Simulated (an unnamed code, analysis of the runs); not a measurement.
# Scatterers in a linear Os chain, part 5 of 6

Aim: how strongly do single defects scatter electrons in this chain?

unnamed code; DFT PBE, plane waves, PAW; relaxation of a chain's period (the session's first sound run).

So far, transmission at the energy nearest the Fermi level, one spin: step 5 (transmission, 14 atoms, spin none, defect HH set into the chain) 1.05; step 7 (the open system, 12 atoms, spin none, defect one atom moved sideways, not …) 5.78.

### 9. Relaxing the junction, spin collinear, defect CN placed at the side, bridge site (continued)

Level of this step: DFT PBE, plane waves, PAW; relaxation of a junction in a chain, ends held (unnamed code).

The steps of the relaxation (22 of 39):

```csv
step,energy less that of the first step (eV),largest force component (eV/Å)
1,0.0000,3.0909
3,-0.4709,1.0925
5,-1.2058,1.0087
6,-1.6271,1.2350
8,-2.1406,0.8329
10,-2.3410,0.4524
12,-2.3933,0.3174
14,-2.5806,0.3172
15,-2.6253,0.4201
17,-2.6845,0.3821
19,-2.7661,0.2888
21,-2.8810,0.5266
23,-3.0538,0.9385
25,-3.2716,1.3091
26,-3.4140,1.2521
28,-3.8263,1.2080
30,-4.4043,1.1248
32,-4.9580,0.7608
34,-5.2848,0.3640
35,-5.3261,0.3589
37,-5.3457,0.1533
39,-5.3467,0.0285
```

The run keeps the 2 symmetry operations that it works with, so distortions that break them were not tested.

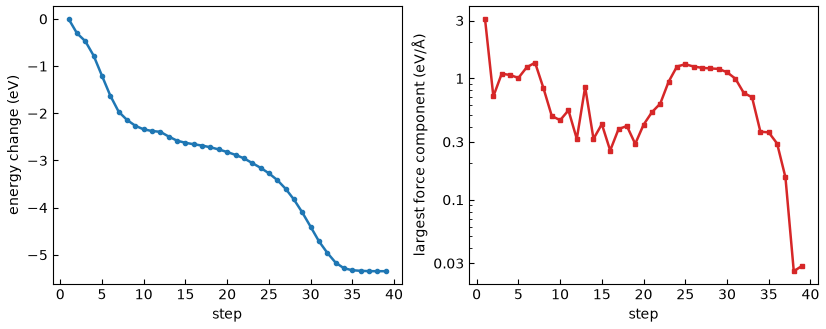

Energy and largest force along the relaxation.

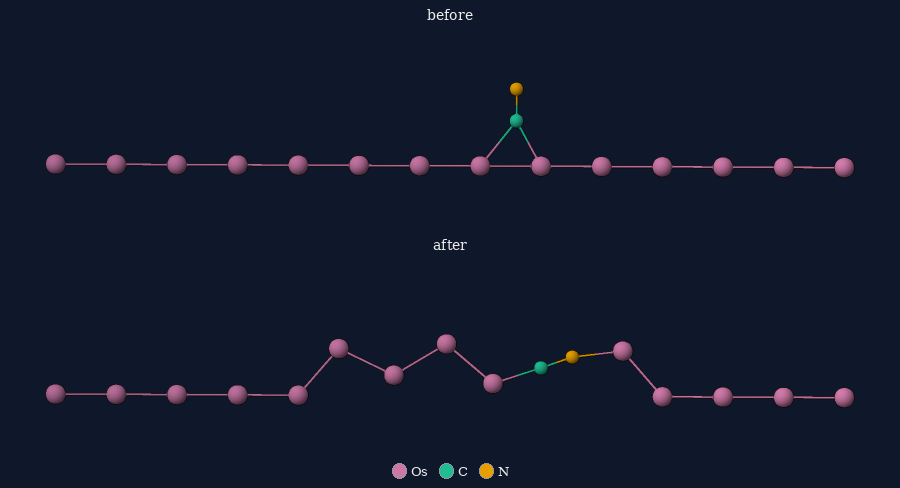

Before and after, at one scale.

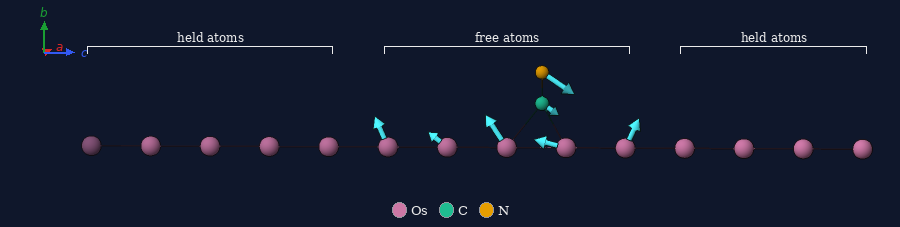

Displacements in the relaxation, scaled; the longest in the cell stands for 2.48 Å. Some periodic images of atoms are drawn too.

The atoms that moved most (Å):

```csv
atom,dx,dy,dz,length
N14,0.000,-1.387,2.060,2.483
Os7,0.000,1.906,-1.249,2.279
Os5,0.000,1.719,-0.747,1.874
Os9,0.000,1.673,0.781,1.846
Os8,0.000,0.459,-1.777,1.836
Os6,0.000,0.751,-0.953,1.213
C13,0.000,-0.622,0.903,1.096
```

Numbers from this step:

```
energy at zero smearing : -137195.2874 eV
total moment            : -1.579 μB
absolute moment         : 11.55 μB
```

Site moment by atom:

```csv
atom,site moment (μB)
Os1,-0.91
Os2,0.83
Os3,0.43
Os4,-0.65
Os5,0.20
Os6,0.50
Os7,-0.35
Os8,-0.44
Os9,-0.61
Os10,-0.29
Os11,1.01
Os12,-0.22
C13,0.00
N14,0.00
```

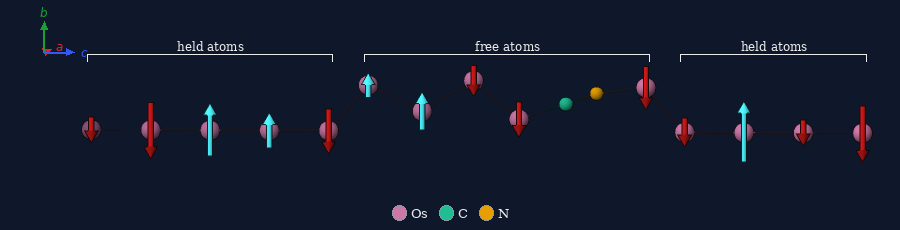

Site moment as arrows, the longest 1.01 μB. Up and down stand for the sign. Arrows give size and sign along the axis of quantisation, drawn up and down the page. Each arrow also spans its atom, so small moments look longer than they are. The two directions have two colours. Some periodic images of atoms are drawn too.

The largest force component on a free atom ends at 0.029 eV/Å, under the limit of 0.03. C ends nearest to N at 1.23 Å and Os at 1.87 Å. 5 atoms of the wire itself, hydrogen apart, moved by over 0.45 Å, up to 2.28 Å.

### 10. Transmission between the leads, 14 atoms, spin collinear, defect CN placed at the side, bridge site

This step: DFT PBE, plane waves, PAW; transmission of a junction in a chain (unnamed code).

The transmission is computed for this geometry, now with spin, unlike the transmission run before, since moments are present or seeded here.

File input.yaml:

```yaml
crystal:
  lattice:
    - [7.5, 0.0, 0.0]
    - [0.0, 7.5, 0.0]
    - [0.0, 0.0, 26.9181297725]
  atoms:
    - { symbol: Os, position: [0.5, 0.5, 0.0] }
    - { symbol: Os, position: [0.5, 0.5, 0.083333333] }
    - { symbol: Os, position: [0.5, 0.5, 0.166666667] }
    - { symbol: Os, position: [0.5, 0.5, 0.25] }
    - { symbol: Os, position: [0.5, 0.7291537699, 0.3055667262], spin: 0.2 }
    - { symbol: Os, position: [0.5, 0.6001800334, 0.3812763416], spin: 0.5 }
    - { symbol: Os, position: [0.5, 0.754149716, 0.4535844767], spin: -0.35 }
    - { symbol: Os, position: [0.5, 0.561266576, 0.5173106556], spin: -0.44 }
    - { symbol: Os, position: [0.5, 0.723005206, 0.6956817762], spin: -0.61 }
    - { symbol: Os, position: [0.5, 0.5, 0.75] }
    - { symbol: Os, position: [0.5, 0.5, 0.833333333] }
    - { symbol: Os, position: [0.5, 0.5, 0.916666667] }
    - { symbol: C, position: [0.5, 0.6386452302, 0.5833050135] }
    - { symbol: "N", position: [0.5, 0.6926269348, 0.6262803487] }
magnetization:
  spin_polarized: true
kpoints:
  mp_grid: { grid: [1, 1, 5] }
scf:
  occupations: { method: fermi_dirac, width: 0.05 }
hamiltonian:
  xc: pbe
output:
  transmission:
    e_range: [-2, 2]
    de: 0.035
    kmesh: [1, 1]
    reduced_basis: true
    leads: [[11, 0]]
  dos: { projected: true, e_range: [-4, 3] }
  write_potential: true
  write_density: true
  volumetric_format: npy
```

Command:

```sh
> dft run input.yaml --threads 4 --pin off --max-ram 8192MiB --backend cpu --events-out ev --progress --plain --runs-dir out
```

Numbers of over 12 decimals in the logs are rounded to 6 here.

Log:

```text
[...]
Crystal: 14 atoms, lattice volume = 1514.145 Å³
Basis set: ecut = 420 eV, 29625 PW (Γ)
Bands: 122, of which v1, the nominal top of the filled ones, is band 101 counted from 1 (100 counted from 0)
Symmetry: 2 space group operations
[...]
k-points: 3 of 5 (time reversal used)
[...]
Starting moments: Σ|m| = 2.1 μB on 5 of 14 sites
[...]
SCF iter   1: F=—  HF=-137202.494237 eV  |F-HF|=—  |Δ(HF+E_count)|=         —  Δρ=1.85e-2 (↑1.85e-2 ↓1.81e-2)  dr2=8.05e1  dr2_m=1.44e-1  M=-1.096 μB ∫|m|=1.842 μB  β_m=0.30  ethr=3.10e-3  ⟨swp⟩=6.3  Hψ=2735  notcnv=0
[...]
SCF iter  26: F=-137195.345324 eV  HF=-137195.345324 eV  |F-HF|=2.27e-8  |Δ(HF+E_count)|=   8.96e-9  Δρ=4.88e-7 (↑4.45e-7 ↓4.88e-7)  dr2=2.62e-8  dr2_m=9.59e-10  M=-1.652 μB ∫|m|=11.588 μB  ethr=7.70e-12  ⟨swp⟩=10.5  Hψ=2459  notcnv=0
SCF 1 converged in 26 iterations: F = -137195.345324 eV  dr2 = 2.62e-8
[...]
transmission: 68 of 408 steps passed
transmission: 102 of 408 steps passed
[...]
transmission: 408 of 408 steps passed
[...]
SCF iter   4: F=—  HF=-137195.342352 eV  |F-HF|=—  |Δ(HF+E_count)|=   7.38e-2  Δρ=8.54e-4 (↑7.37e-4 ↓8.54e-4)  dr2=1.19e-1  dr2_m=3.07e-3  M=-2.140 μB ∫|m|=11.709 μB  ethr=4.98e-7  ⟨swp⟩=1.0  Hψ=2648  notcnv=0
[...]
SCF converged after 26 iterations
Magnetization: -1.6515 μB (99.6742 up, 101.3258 down)
Absolute magnetization: 11.5892 μB (∫|ρ↑−ρ↓|, with the PAW one-centre terms)
[...]
Per-site moments (μB) at R_I (Å): [(-0.901372, 0.925311), (0.832922, 0.925311), (0.418654, 0.925311), (-0.653755, 0.925311), (0.199800, 0.930547), (0.493943, 0.930547), (-0.347574, 0.925627), (-0.437750, 0.770895), (-0.620071, 0.776324), (-0.287632, 0.916387), (1.015645, 0.925311), (-0.240849, 0.925311), (-0.000700393, 0.505567), (0.000354689, 0.505567)]
Free energy (F): -137195.345324 eV
[...]
Internal energy: -137195.232040 eV  (E = F + TS)
E sigma→0 (E₀):  -137195.288682 eV
Entropy (-TS):   -0.113284 eV (-8.092 meV/atom)
Fermi energy:    -1.334806 eV
[...]
--- Band table (eV; the first three rows and the last of 6) ---
  k-point 0 ↑: bands = [... 97 lower, -1.6205, -1.6127, -1.3939, -1.2233, -1.1647, -1.0244, -0.9711, -0.9153, ... 17 higher]
  k-point 1 ↑: bands = [... 97 lower, -1.6614, -1.6149, -1.3635, -1.1946, -1.1277, -1.0231, -0.9720, -0.9509, ... 17 higher]
  k-point 2 ↑: bands = [... 97 lower, -1.7031, -1.6174, -1.3372, -1.1249, -1.0428, -1.0327, -1.0210, -0.9766, ... 17 higher]
  k-point 2 ↓: bands = [... 97 lower, -1.7573, -1.6661, -1.6182, -1.4296, -1.2718, -1.1906, -1.0419, -0.9699, ... 17 higher]
--- Transmission ---
  basis      : 497 plane waves across, 34 finite elements along
  points     : 1, standing for a mesh of 1 x 1
[...]
filled         : 73.2 meV under the level at which it is neutral
    channels       : 6.000000e0 up, 6.000000e0 down
[...]
junction   : crystal 0 to crystal 0, -0.42 to 24.25 Å
    transmission   : 1.041772e0 up, 1.493551e0 down
    error estimate : 2.552204e-4 up, 2.681227e-4 down from the reduction of the transverse basis, at the most 2.521181e-3 at -1.545000 eV
    conductance    : 1.7264e14 S/m² at 300 K (1.7251e14 on every other energy)
[...]
resistance     : 4.5414e-3 Ω µm² beyond half of each lead's own
```

Run time: 5.3 min. Hardware: 4 threads of Arm Neoverse V1, shared host; peak memory 4.1 GiB.

Numbers from this step:

* energy at zero smearing: -137195.2887 eV
* total moment: -1.652 μB
* absolute moment: 11.59 μB
* transmission at the energy nearest the Fermi level, spin up: 1.042
* transmission at the energy nearest the Fermi level, spin down: 1.494
* channels at the energy nearest the Fermi level, spin up: 6
* channels at the energy nearest the Fermi level, spin down: 6
* step of the lead's Hamiltonian: 660.3 meV
* conductance of the junction: 1.253 G₀

The transmission by energy, zero at the Fermi level:

```csv
energy (eV),spin up,spin down
-2.0000,0.186,0.462
-1.7550,0.334,0.373
-1.5100,0.424,0.519
-1.2650,0.0649,0.712
-0.9850,0.410,1.32
-0.8100,0.788,1.29
-0.7400,0.717,1.27
-0.5300,1.36,1.49
-0.4950,1.23,1.68
-0.4600,0.856,1.79
-0.2500,0.625,1.47
-0.0050,1.04,1.49
0.2400,1.77,0.671
0.3100,1.92,0.498
0.4850,1.45,0.572
0.7650,1.50,0.637
0.8000,1.63,0.558
1.0100,1.03,0.949
1.0450,1.18,1.31
1.1150,1.74,0.884
1.2550,0.970,0.567
1.5000,0.515,0.510
1.7450,0.205,0.190
```

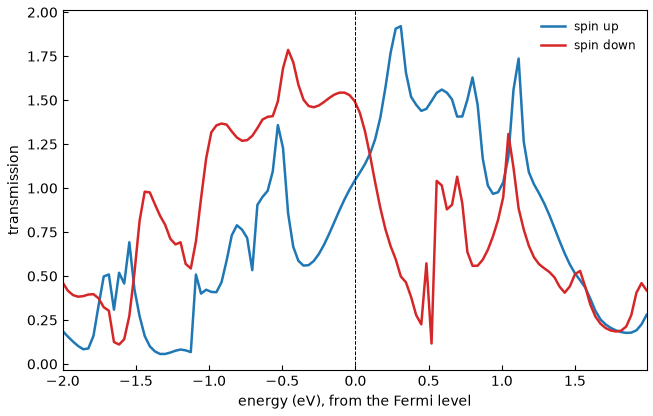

Transmission against energy.

Table of open channels of the lead by energy, zero at the Fermi level:

```csv
energy (eV),spin up,spin down
-2.0000,4,4
-1.7550,4,4
-1.5100,4,6
-1.2650,6,6
-0.9850,6,6
-0.7400,6,6
-0.4950,6,6
-0.2500,6,6
-0.0050,6,6
0.2400,6,6
0.4850,6,4
0.7650,4,4
1.0100,4,4
1.2550,4,4
1.5000,4,3
1.7450,3,3
```

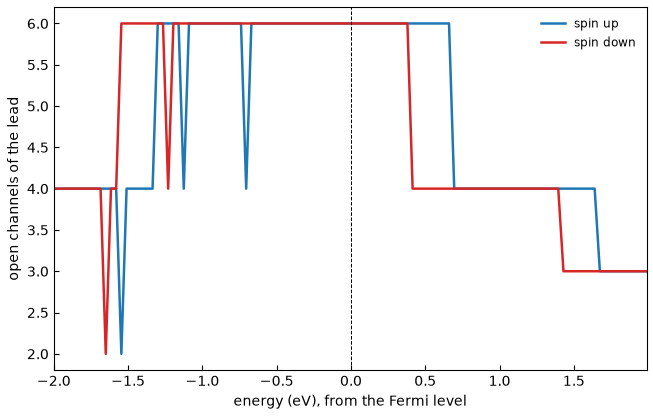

Open channels of the lead against energy.

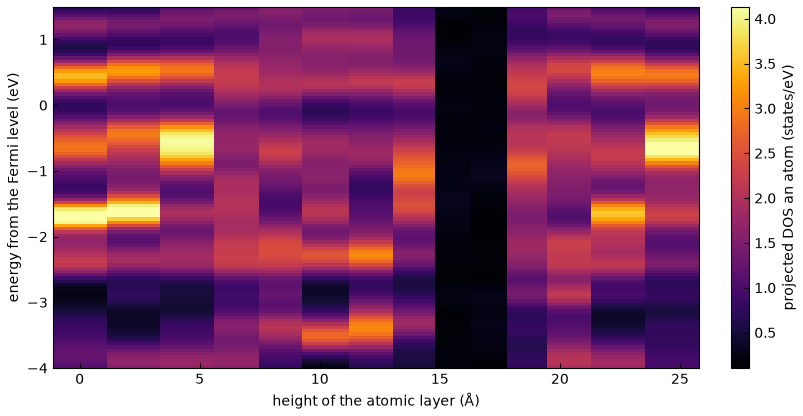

Projected DOS an atom over height of the atomic layer and energy from the Fermi level. Layers: Os Os Os Os Os Os Os Os C N Os Os Os Os (hydrogen named only where alone); broadened by a Gaussian of 0.15 eV, since few k-points sample the long cell.

Site moment by atom:

```csv
atom,site moment (μB)
Os1,-0.90
Os2,0.83
Os3,0.42
Os4,-0.65
Os5,0.20
Os6,0.49
Os7,-0.35
Os8,-0.44
Os9,-0.62
Os10,-0.29
Os11,1.02
Os12,-0.24
C13,0.00
N14,0.00
```

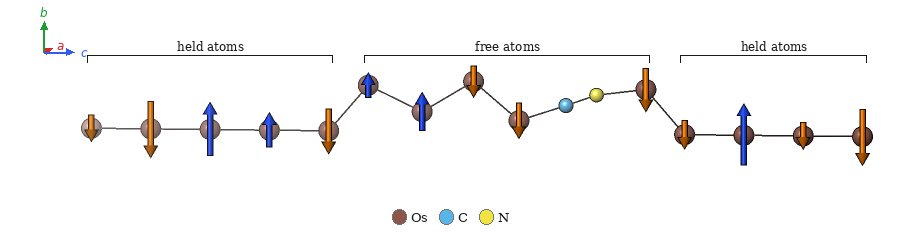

Site moment as arrows, the longest 1.02 μB. Up and down stand for the sign. Arrows give size and sign along the axis of quantisation, drawn up and down the page. Each arrow also spans its atom, so small moments look longer than they are. The two directions have two colours. Some periodic images of atoms are drawn too.

The conductance is 1.25 G₀, with 6 spin-up and 6 spin-down channels open in the lead. The lead's Hamiltonian steps by 660.3 meV, which the program calls too much for a lead. The largest term of the program's error estimate is 131 %.

### 11. Conductance and thermopower from T(E), 14 atoms (run 2)

This step: Landauer integrals over the computed T(E), interpolated linearly between its energies (analysis of the runs above).

This step gave:

* conductance at 300 K, interpolated from T(E): 1.252 G₀
* thermopower at 300 K: 0.5798 μV/K
* Lorenz number over L0: 0.9717
* spin polarisation of the transmission: -17.21 %

T(E) held rigid; rough near sharp steps of T(E). The conductance at 300 K by shift of the leads' level:

```csv
shift of the leads' level (eV),conductance at 300 K (G₀)
-1.50,0.491
-1.25,0.393
-1.00,0.806
-0.75,1.00
-0.50,1.36
-0.25,1.06
0.00,1.25
0.25,1.20
0.50,0.972
0.75,1.12
1.00,1.01
1.25,0.786
1.50,0.499
```

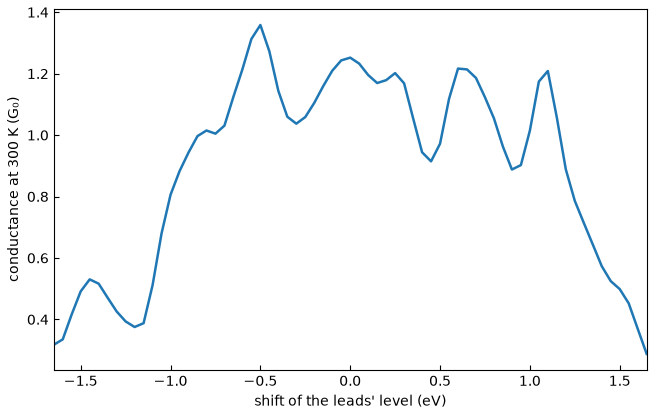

Conductance at 300 K against shift of the leads' level.

T(E) held rigid; rough near sharp steps of T(E). The thermopower at 300 K by shift of the leads' level:

```csv
shift of the leads' level (eV),thermopower at 300 K (μV/K)
-1.50,-16.7
-1.25,8.81
-1.00,-18.3
-0.75,-0.544
-0.50,2.28
-0.25,-4.67
0.00,0.580
0.25,0.283
0.50,-14.2
0.75,8.72
1.00,-19.8
1.25,16.0
1.50,10.1
```

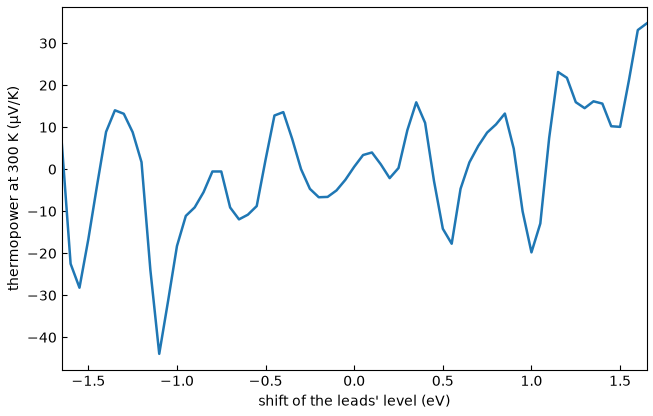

Thermopower at 300 K against shift of the leads' level.

The two levels move by half the bias each and T(E) is held rigid. Table of current from the zero-bias T(E) by bias:

```csv
bias (V),current from the zero-bias T(E) (μA)
0.000,0
0.100,9.66
0.200,19.1
0.300,28.3
0.400,37.2
0.500,46.0
0.600,54.7
0.700,63.1
0.800,71.2
0.900,79.4
1.000,88.2
1.100,97.4
1.200,107
1.300,116
1.400,125
1.500,133
1.600,141
1.700,149
1.800,157
1.900,164
2.000,171
```

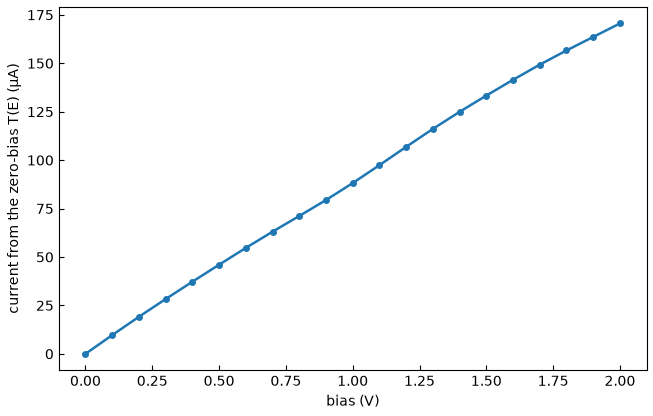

Current from the zero-bias T(E), plotted against bias.

The thermopower is 0.580 μV/K. The Lorenz ratio is 0.97, where the Wiedemann-Franz law gives 1. Moving the level by up to 0.1 eV either way gives -5.1 to 4.0 μV/K.

(Continued in part 6 of 6.)

[Logs are printed without paths, hosts, clocks, repeated set-up lines and the standing remarks that a program may print on its own settings, such as how far it seeks lower states.]

[Hosts, paths, dates, database ids (printed as entryN), source tags and the programs' standing remarks are cut or masked in the printed files.]
